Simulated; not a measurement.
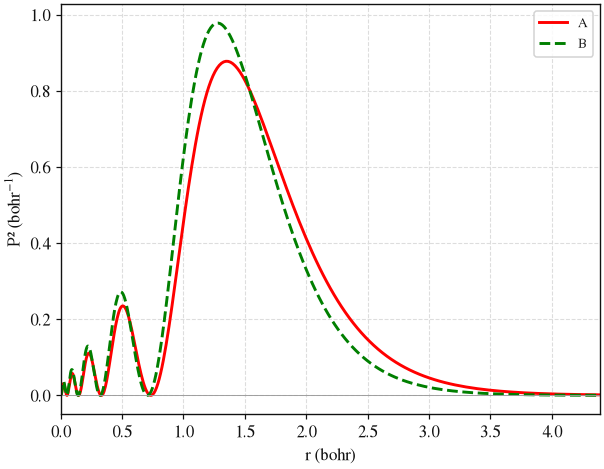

Two nuclei with the same 102 electrons, [Rn] 5f14 7s2, were computed: No; Rf²⁺. Computed with the in-house radial solver: scalar-relativistic Kohn-Sham, exchange-only LDA, spin-polarised, spherical densities, finite nucleus.

The plot shows P² of the 6p up orbital in both runs (large components where relativistic).

Assign A and B.

A is No (⟨r⟩ = 1.57 bohr, eigenvalue −24.6 eV); B is Rf²⁺ (⟨r⟩ = 1.44 bohr, eigenvalue −50.7 eV). The larger nuclear charge pulls the orbital in.

Cost: of two timed runs behind this, the shorter took 8.7 s of wall time and the longer 11 s, on one thread (processor not recorded).
